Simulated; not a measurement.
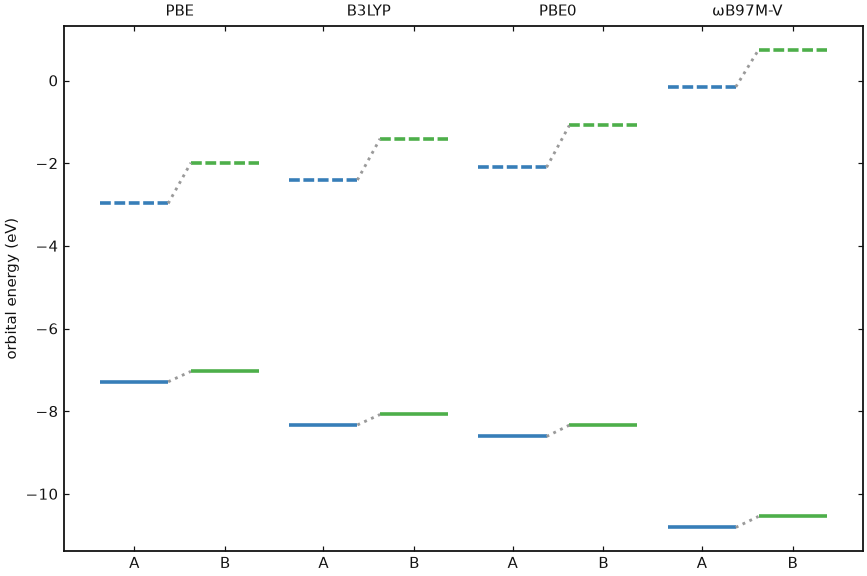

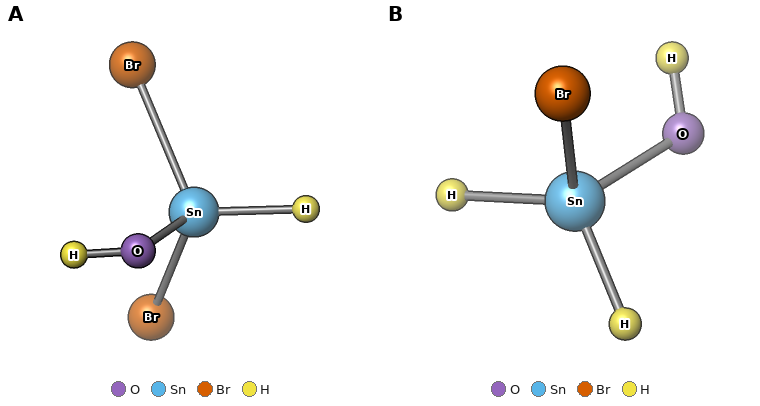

One change: A, SnH₂OBr₂ (SMILES [OH][SnH]([Br])[Br]), becomes B, SnH₃OBr (SMILES [OH][SnH2][Br]). Br on Sn is replaced by H. HOMO (solid) and LUMO (dashed) computed in def2-TZVPP at PBE0-D4/def2-TZVP geometries, both minima by their frequencies, gas phase. Empty levels above zero depend strongly on the basis.

> What does the change do to HOMO and LUMO?

PBE: the HOMO rises by 0.25 eV, the LUMO rises by 0.98 eV, and the separation goes from 4.31 to 5.05 eV. B3LYP: the HOMO rises by 0.25 eV, the LUMO rises by 1.00 eV, and the separation goes from 5.92 to 6.67 eV. PBE0: the HOMO rises by 0.27 eV, the LUMO rises by 1.01 eV, and the separation goes from 6.51 to 7.25 eV. ωB97M-V: the HOMO rises by 0.27 eV, the LUMO rises by 0.89 eV, and the separation goes from 10.66 to 11.29 eV.

> Do the functionals agree on the effect?

They agree on the direction for both levels; the HOMO shift lies between 0.25 and 0.27 eV and the LUMO shift between 0.89 and 1.01 eV, while the separations themselves differ by up to 6.3 eV between functionals.

Caveats: core potentials past krypton; spin-orbit coupling is left out, and with Sn it can shift these values.
